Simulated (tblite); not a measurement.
# CH3BiCl2 (SMILES [CH3][Bi]([Cl])[Cl]) at GFN2-xTB

What is the energy change on altering one bond length of CH3BiCl2 at GFN2-xTB? 

Program for the calculation: tblite 0.8.0.

8 further runs of the same task are left out: 8 set aside as unsound or not needed.

## 1. Starting point

CH3BiCl2: 7 atoms, total charge 0, spin state singlet. As SMILES, `[CH3][Bi]([Cl])[Cl]`. The shape is that of a PBE0-D4/def2-TZVP optimisation.

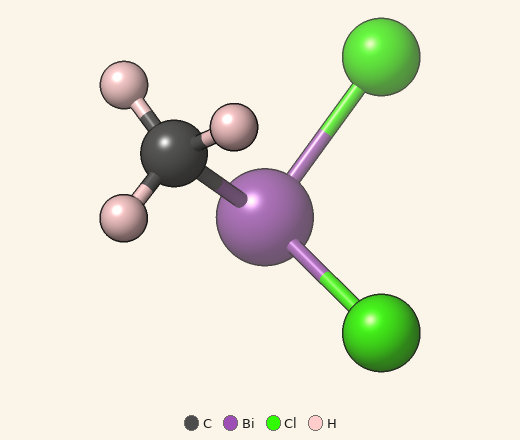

Viewed from a chosen angle; carbon dark grey, bismuth purple, chlorine green, hydrogen pink.

## 2. Energy and forces at GFN2-xTB

The input, calc.py:

```python
# GFN2-xTB energy and gradient
import json
import numpy as np
from tblite.interface import Calculator

symbols = ["C", "Bi", "Cl", "Cl", "H", "H", "H"]
numbers = np.array([6, 83, 17, 17, 1, 1, 1])
positions = np.array([
    [-0.255300, 0.907900, -0.117600],
    [-0.435900, -1.084500, 0.869600],
    [1.965900, -1.249800, 1.283300],
    [-0.548000, -2.280500, -1.257400],
    [-1.204400, 1.156100, -0.593900],
    [0.004700, 1.654800, 0.633200],
    [0.534100, 0.827900, -0.863000],
]) / 0.52917721  # angstrom to bohr

tb = Calculator("GFN2-xTB", numbers, positions, charge=0, uhf=0)
tb.set("verbosity", 0)
tb.set("accuracy", 0.1)
tb.add("spin-polarization", 1.0)
result = tb.singlepoint()

print(f"Total energy: {result.get('energy') * 2625.4996:.8f} kJ/mol")
eps = np.atleast_2d(result.get("orbital-energies")) * 27.211386
occ = np.atleast_2d(result.get("orbital-occupations"))
filled = occ.sum(axis=0) if eps.shape[0] == 1 else occ[0]
homo = np.nonzero(filled > 0.5)[0].max()
print(f"HOMO {eps[0, homo]:.4f} eV")
if homo + 1 < eps.shape[1]:
    print(f"LUMO {eps[0, homo + 1]:.4f} eV, gap {eps[0, homo + 1] - eps[0, homo]:.4f} eV")
mu = result.get("dipole") * 2.541746
print(f"Dipole moment: {np.linalg.norm(mu):.4f} D, components " + " ".join(f"{c:.4f}" for c in mu))
q = result.get("charges")
g = result.get("gradient")
print("atom     charge      dE/dx        dE/dy        dE/dz   (Eh/bohr)")
for i, s in enumerate(symbols):
    print(f"{s:<2}{i + 1:<3} {q[i]:9.4f} {g[i, 0]:12.7f} {g[i, 1]:12.7f} {g[i, 2]:12.7f}")
print(f"gradient norm {np.linalg.norm(g):.6f} Eh/bohr")
out = {k: np.asarray(result.get(k)).tolist() for k in ("energy", "gradient", "charges", "dipole", "orbital-energies", "orbital-occupations")}
out.update(symbols=symbols, positions=(positions * 0.529177210903).tolist())
json.dump(out, open("results.json", "w"))
```

Launch:

```bash
python calc.py
```

What it wrote:

```text
Total energy: -39916.48847512 kJ/mol
HOMO -11.1154 eV
LUMO -5.8822 eV, gap 5.2332 eV
Dipole moment: 4.9948 D, components -3.6321 2.0078 2.7793
atom     charge      dE/dx        dE/dy        dE/dz   (Eh/bohr)
C 1     -0.2096   -0.0014763   -0.0048807    0.0034843
Bi2      0.7004    0.0130023   -0.0004524   -0.0126831
Cl3     -0.3321   -0.0100676    0.0007746    0.0000847
Cl4     -0.3321   -0.0012402    0.0043944    0.0090058
H 5      0.0516   -0.0069464    0.0000895   -0.0022060
H 6      0.0515    0.0013594    0.0035075    0.0062152
H 7      0.0703    0.0053688   -0.0034330   -0.0039009
gradient norm 0.027091 Eh/bohr
```

It took 0.41 s on 1 thread of Intel Xeon at 2.50GHz (Skylake/Cascade Lake), shared host.

## 3. The distorted shape

The input, calc.py:

```python
import json
import numpy as np
from tblite.interface import Calculator
from tblite.interface import symbols_to_numbers

geometry = """
C     -0.112943     0.870672    -0.046159
Bi    -0.293543    -1.121728     0.941041
Cl     2.108257    -1.287028     1.354741
Cl    -0.405643    -2.317728    -1.185959
H     -1.204400     1.156100    -0.593900
H      0.147057     1.617572     0.704641
H      0.676457     0.790672    -0.791559
"""
lines = [l.split() for l in geometry.strip().splitlines()]
symbols = [l[0] for l in lines]
numbers = np.array(symbols_to_numbers(symbols))
positions = np.array([l[1:4] for l in lines], float) / 0.5291772

calculator = Calculator("GFN2-xTB", numbers, positions, charge=0, uhf=0)
calculator.set("accuracy", 0.1)
calculator.add("spin-polarization", 1.0)
sp = calculator.singlepoint()

print(f"total energy: {sp.get('energy'):.8f} Eh")
eps = np.atleast_2d(sp.get("orbital-energies")) * 27.211386
occ = np.atleast_2d(sp.get("orbital-occupations"))
filled = occ.sum(axis=0) if eps.shape[0] == 1 else occ[0]
homo = np.nonzero(filled > 0.5)[0].max()
print("  MO   occupation   energy/eV")
for i in range(max(0, homo - 4), min(eps.shape[1], homo + 5)):
    print(f"{i + 1:4d} {filled[i]:10.4f} {eps[0, i]:12.4f}")
mu = sp.get("dipole") * 2.541746
print(f"Dipole moment: {np.linalg.norm(mu):.4f} D, components " + " ".join(f"{c:.4f}" for c in mu))
q = sp.get("charges")
g = sp.get("gradient")
print("atom     charge      dE/dx        dE/dy        dE/dz   (Eh/bohr)")
for i, s in enumerate(symbols):
    print(f"{s:<2}{i + 1:<3} {q[i]:9.4f} {g[i, 0]:12.7f} {g[i, 1]:12.7f} {g[i, 2]:12.7f}")
print(f"gradient norm {np.linalg.norm(g):.6f} Eh/bohr")
out = {k: np.asarray(sp.get(k)).tolist() for k in ("energy", "gradient", "charges", "dipole", "orbital-energies", "orbital-occupations")}
out.update(symbols=symbols, positions=(positions * 0.529177210903).tolist())
json.dump(out, open("results.json", "w"))
```

Launch:

```bash
python calc.py
```

What it wrote:

```text
------------------------------------------------------------
  cycle        total energy    energy error   density error
------------------------------------------------------------
      1     -14.98585198308  -1.5030689E+01   2.2717328E-01
      2     -15.16598238509  -1.8013040E-01   1.4741974E-01
      3     -15.18784398877  -2.1861604E-02   4.7697747E-02
      4     -15.18949343591  -1.6494471E-03   3.4725531E-02
      5     -15.19011354783  -6.2011192E-04   4.5795712E-03
      6     -15.19013362686  -2.0079028E-05   1.8206212E-03
      7     -15.19014069705  -7.0701942E-06   1.2133100E-03
      8     -15.19014640264  -5.7055869E-06   5.3330417E-04
      9     -15.19014668725  -2.8461159E-07   2.1104033E-04
     10     -15.19014676310  -7.5844344E-08   5.2519613E-05
     11     -15.19014676929  -6.1947851E-09   2.9189053E-05
     12     -15.19014677239  -3.1014693E-09   2.2695181E-05
     13     -15.19014677378  -1.3881447E-09   5.3582550E-06
     14     -15.19014677382  -4.2918558E-11   3.0883688E-06
     15     -15.19014677385  -2.9917402E-11   1.5324892E-06
------------------------------------------------------------

 total:                                   0.016 sec
total energy: -15.19014677 Eh
  MO   occupation   energy/eV
   9     1.0000     -12.3111
  10     1.0000     -11.6929
  11     1.0000     -11.6554
  12     1.0000     -11.6381
  13     1.0000     -11.1274
  14     0.0000      -5.8962
  15     0.0000      -5.3756
  16     0.0000      -3.6651
  17     0.0000      -0.6801
Dipole moment: 4.9417 D, components -3.5270 1.9797 2.8393
atom     charge      dE/dx        dE/dy        dE/dz   (Eh/bohr)
C 1     -0.1952    0.0437233   -0.0156521    0.0257873
Bi2      0.7012    0.0143715   -0.0008938   -0.0118143
Cl3     -0.3320   -0.0102014    0.0005745    0.0001690
Cl4     -0.3300   -0.0013085    0.0043921    0.0088232
H 5      0.0294   -0.0601240    0.0130840   -0.0285588
H 6      0.0540    0.0047055    0.0028080    0.0080172
H 7      0.0726    0.0088337   -0.0043128   -0.0024236
gradient norm 0.090390 Eh/bohr
```

Wall time 0.37 s (1 thread of Intel Xeon at 2.50GHz (Skylake/Cascade Lake), shared host).

## 4. Summary of results

Level: GFN2-xTB.

| quantity | value |
| --- | --- |
| first shape: total energy | -15.20339 Eh |
| first shape: dipole moment | 4.99 D |
| first shape: HOMO energy | -11.12 eV |
| first shape: LUMO energy | -5.88 eV |
| first shape: HOMO–LUMO gap | 5.23 eV |
| first shape: largest force on an atom | 0.934 eV/Å |
| distorted shape: total energy | -15.19015 Eh |
| distorted shape: dipole moment | 4.94 D |
| distorted shape: HOMO energy | -11.13 eV |
| distorted shape: LUMO energy | -5.90 eV |
| distorted shape: HOMO–LUMO gap | 5.23 eV |
| distorted shape: largest force on an atom | 3.488 eV/Å |
| energy change with the C1–H5 bond stretched from 1.091 to 1.254 Å | 0.360 eV |

What this shows: With the C1–H5 bond stretched from 1.091 to 1.254 Å the energy rises by 0.36 eV (34.8 kJ/mol). The first shape isn't relaxed at this level, so the change isn't measured from a minimum. The largest force (first shape) is 0.93 eV/Å: the shape isn't a stationary point for this species at this level.
